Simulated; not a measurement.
## Electronic structure of CH₃ClSi···HBr in real space

The calculation's input:

```
crystal:
  periodic: [false, false, false]
  atoms:
    - {symbol: Si, position_ang: [-0.781942, 0.485144, 0.829958]}
    - {symbol: Br, position_ang: [0.251219, -1.720205, -2.453193]}
    - {symbol: C, position_ang: [0.808494, 0.470340, 0.243086]}
    - {symbol: H, position_ang: [0.356078, -0.814763, -1.311013]}
    - {symbol: H, position_ang: [-1.839916, 1.402139, 0.377414]}
    - {symbol: Cl, position_ang: [-1.499871, -0.875109, 2.137754]}
    - {symbol: H, position_ang: [1.132063, 1.255135, -0.432711]}
    - {symbol: H, position_ang: [1.573976, -0.202679, 0.608803]}
basis:
  gaussian: {orbitals: def2-TZVPP}
hamiltonian: {xc: pbe0, dispersion: d4}
output: {orbitals: {seedname: orbitals}}
```

Run with:

```sh
dft run in.yaml --threads 4 --pin off --events-out ev --progress --plain --max-ram 9574MiB
```

The product side of a reaction path; geometry: PBE0-D4/def2-TZVP.

All numbers below come from RKS PBE0-D4/def2-TZVPP.

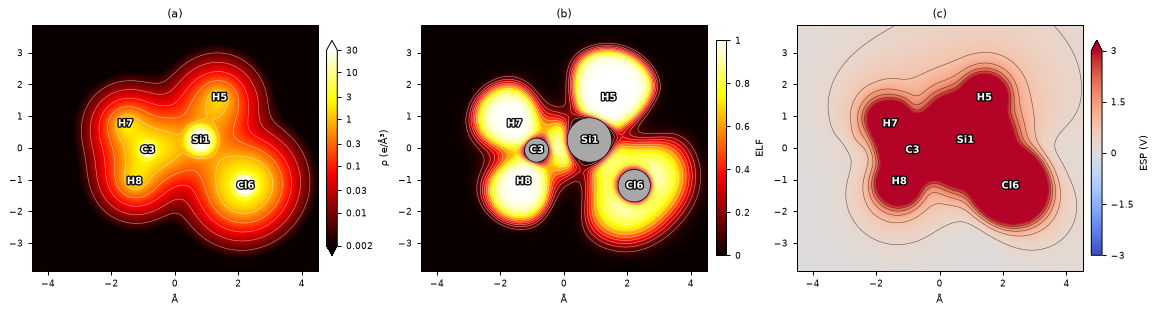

Figure 1. (a) electron density; (b) ELF; (c) molecular electrostatic potential on the plane of atoms Si1, C3 and H7. Grey discs cover the atomic cores in the ELF map.

**Describe what can be read from this map.**

- The section cuts through Si, C, H and Cl sites.
- C–Si (1.70 Å): ρ at the midpoint is about 1.2 e/Å³; the ELF peaks at about 0.90 between the atoms: a covalent bond.
- Si–Cl (2.02 Å): ρ is about 0.96 e/Å³ halfway; the ELF peaks at about 0.85 between the atoms (a polar covalent bond).
- C–H (1.08 Å): ρ is about 2 e/Å³ halfway; the ELF climbs to about 1 towards the hydrogen, as it does in any bond to H: a covalent bond by its length.
- Si–H (1.47 Å): the density is about 0.84 e/Å³ at the midpoint; the ELF climbs to about 1 towards the hydrogen.
- The ELF also peaks beside Cl6, away from the bonds: lone-pair regions.
- The potential has no marked negative region in this plane.

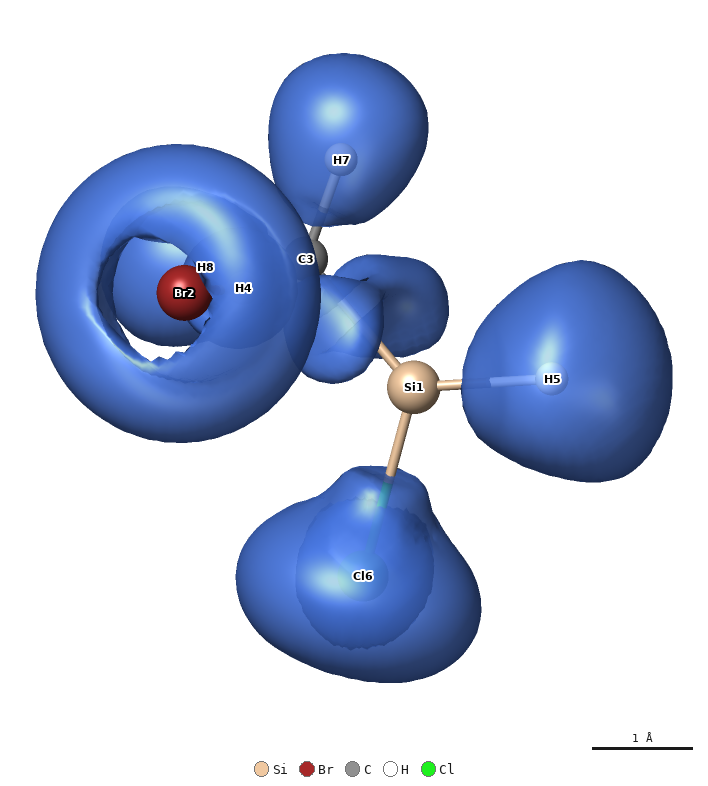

Figure 2. Isosurface of the electron localisation function at 0.8 (blue), seen at an oblique angle. Only the valence region is drawn (cores and ρ < 0.01 e/Å³ removed).

**What do the ELF domains correspond to?**

The ELF exceeds this value in one region between bonded C–Si atoms (shared pairs), four regions around hydrogen nuclei, one region on Cl in which the atom's valence shell and bonds are merged and one ring or bowl of non-bonding electrons around Br. Profiles from the grid: C3···H4 (2.07 Å): the ELF dips to about 0.25 between them.

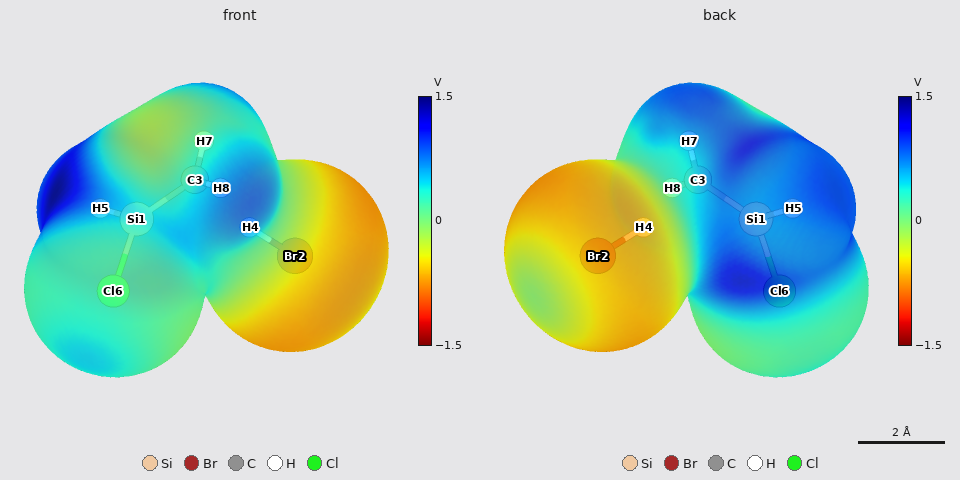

Figure 3. The electrostatic potential painted on the density surface at 0.001 e/bohr³, seen from the front and from behind; the colour scale runs from red (negative) to blue (positive).

**Describe the electrostatic potential map.**

The most negative region (about −0.8 V) lies over Br2, the most positive (about +1.4 V) over Si1.

Time and hardware: a run of the PBE0-D4/def2-TZVPP calculation behind this (8 atoms in its input) took 2.5 s on 4 threads of Intel Xeon Platinum 8488C. The host was shared with other jobs. The program was a development build.
